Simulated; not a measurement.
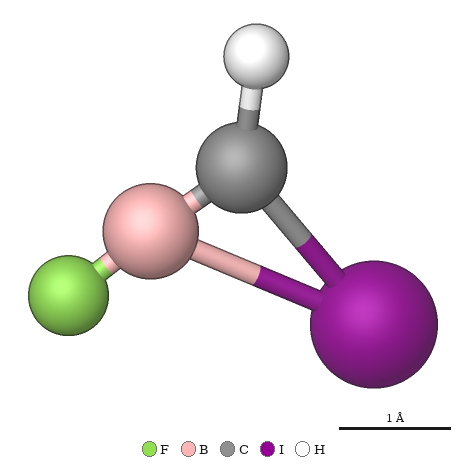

Starting geometry of the run.

Input:

```yaml
crystal:
  periodic: [false, false, false]
  atoms:
    - {symbol: F, position_ang: [0.052092, -1.214606, 0.952519]}
    - {symbol: B, position_ang: [0.126353, -0.387764, 0.482363]}
    - {symbol: C, position_ang: [0.169713, 0.467012, -0.057964]}
    - {symbol: I, position_ang: [-1.040306, -0.272220, -1.495658]}
    - {symbol: H, position_ang: [0.692148, 1.407578, 0.118740]}
basis:
  gaussian: {orbitals: def2-SVP}
hamiltonian: {xc: pbe, dispersion: d4}
relax: {f_tol: 0.03, max_steps: 250}
```

It was started with:

```sh
dft run in.yaml --threads 2 --pin off --events-out ev --progress --plain --max-ram 4352MiB
```

What the program printed (its end):

```
834 factors; their error is unknown
mean field -12537.92903326 eV, -460.7603934589 hartree, gradient 1.7e-5 eV, S^2 0.000000; 1 other end points of the search recorded, 0 dependent functions left out
the calculation of the forces begins
reference -12537.92906178 eV, -460.7603945068 hartree; 23, 23 occupied and 50, 50 virtual orbitals, 834 factors
Total energy: -12538.04387148 eV, -460.7646136856 hartree
Atom 0 at     0.163337    -1.622208     1.424507 Å, force     0.002918     0.001624     0.003595 eV/Å
Atom 1 at     0.175584    -0.560399     0.685703 Å, force    -0.003188    -0.015962     0.006210 eV/Å
Atom 2 at     0.151489     0.553224    -0.149173 Å, force    -0.003202     0.001543    -0.006324 eV/Å
Atom 3 at    -1.088602     0.077809    -1.824236 Å, force    -0.001542     0.001428    -0.003521 eV/Å
Atom 4 at     0.598192     1.551574    -0.136801 Å, force     0.005014     0.011366     0.000040 eV/Å
Dipole moment:     0.094220    -0.032126     0.176030 e Å
```

Time and hardware: the run behind this (5 atoms in its input) took 13 s on 2 threads of Arm Neoverse V1. The host was shared with other jobs. The program was a development build.
